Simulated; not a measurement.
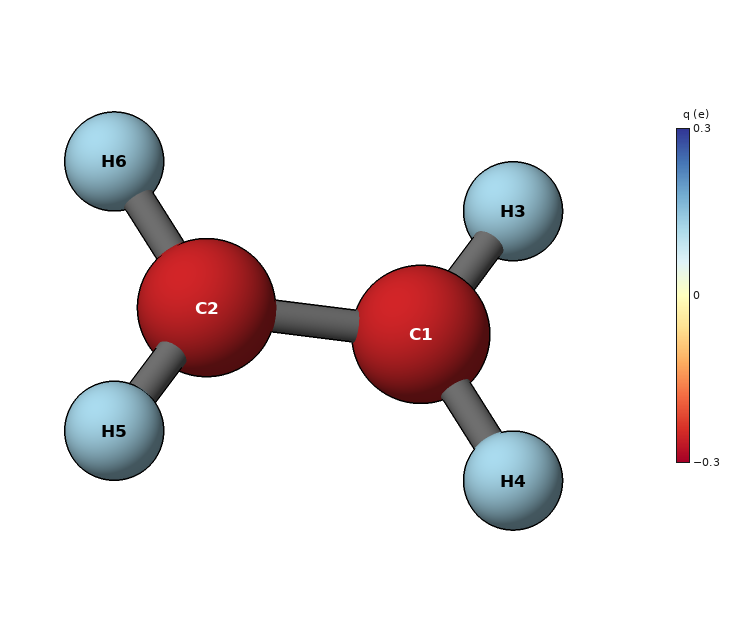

Atoms are coloured by their Mulliken charges. Computed geometry: PBE0-D4/def2-TZVP optimisation. No frequency run is at hand to confirm it as a minimum. Method: RKS PBE0-D4/def2-TZVP.

Give the Mulliken charges atom by atom.

```csv
atom,value (e)
C1,−0.25
C2,−0.25
H3,0.13
H4,0.13
H5,0.13
H6,0.13
```

Mulliken values depend strongly on the basis set and can even reverse the polarity of a bond.

Time and hardware: the PBE0-D4/def2-TZVP relaxation behind this (6 atoms in its input) took 2.8 s on 4 threads of AMD EPYC 7R43. The host was shared with other jobs. The program was a development build.
